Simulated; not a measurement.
# NbB₂/SiC/NbB₂, plane by plane

A film of SiC between NbB₂ on both sides, with empty space beyond the electrodes. The picture shows the structure after relaxing the atoms with PBE.

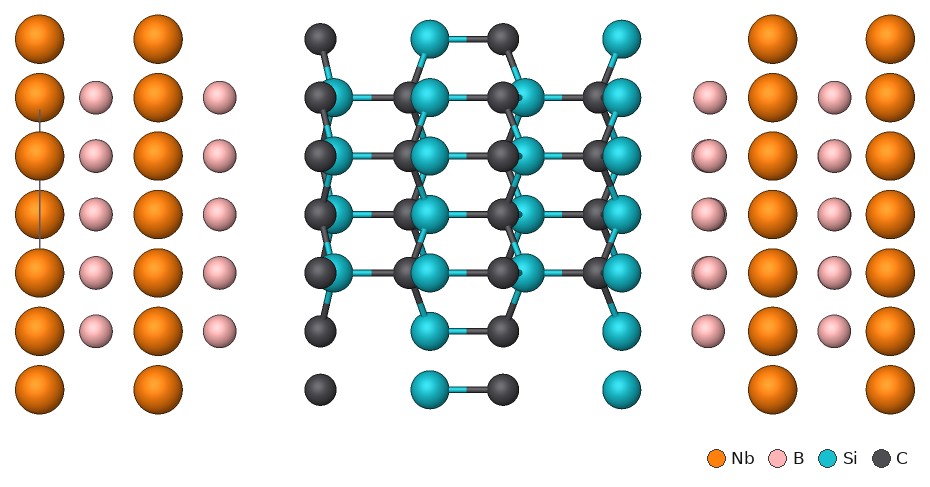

SiC has the wurtzite structure here. Left to right the picture shows four planes of NbB₂, eight planes that each hold Si or C, and four planes of NbB₂. From its first to its last plane the SiC film measures 8.02 Å. Next to it the electrodes' nearest planes stand 2.68 Å away on the left and 2.32 Å on the right. To share one net in the plane, the materials are stretched (+) or compressed (−) along the interface: SiC by +0.7 %.

| plane | atoms | distance to the next (Å) |
| --- | --- | --- |
| 1 | 1 Nb | 1.50 |
| 2 | 2 B | 1.65 |
| 3 | 1 Nb | 1.64 |
| 4 | 2 B | 2.68 |
| 5 | 1 C | 0.35 |
| 6 | 1 Si | 2.01 |
| 7 | 1 C | 0.56 |
| 8 | 1 Si | 1.95 |
| 9 | 1 C | 0.59 |
| 10 | 1 Si | 1.95 |
| 11 | 1 C | 0.62 |
| 12 | 1 Si | 2.32 |
| 13 | 2 B | 1.69 |
| 14 | 1 Nb | 1.64 |
| 15 | 2 B | 1.49 |
| 16 | 1 Nb |  |

Cost of the run (relaxation of atoms, PBE, NbSiB2C, 20 atoms, k-mesh 8×8×1, cutoff 420 eV): 69 s of wall time on 4 threads of Arm Neoverse V1, shared host.
